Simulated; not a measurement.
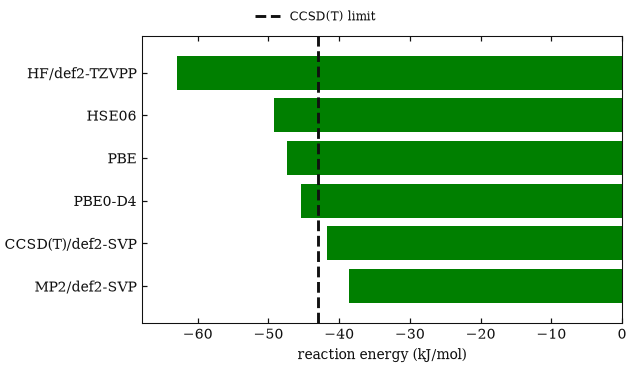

Electronic reaction energy of C₂H₄ClF (CC(F)Cl) + H₂ ([H][H]) → CH₂ClF (FCCl) + CH₄ (C) (SMILES in brackets) at several levels (functionals in def2-TZVPP unless a basis is named), isolated molecules at PBE0-D4 triple-zeta geometries, minima by their frequencies, no zero-point or thermal terms. The line is frozen-core CCSD(T) at the basis limit (MP2 extrapolated from triple and quadruple zeta, plus CCSD(T) less MP2 in a smaller set). No dispersion term is added to HSE06 and PBE. The distance of CCSD(T)/def2-SVP and MP2/def2-SVP to the limit includes basis error.

Q: What range do the values span, the line included?

A: From −62.9 kJ/mol (HF/def2-TZVPP) to −38.6 kJ/mol (MP2/def2-SVP).

Q: What do zero-point energy and temperature add?

A: Zero-point change 17.9 kJ/mol; at 298.15 K and 1 bar the CCSD(T) limit plus thermal terms gives an enthalpy of reaction of −26.9 and a free energy of −35.1 kJ/mol (harmonic PBE0-D4 modes, ideal gas).
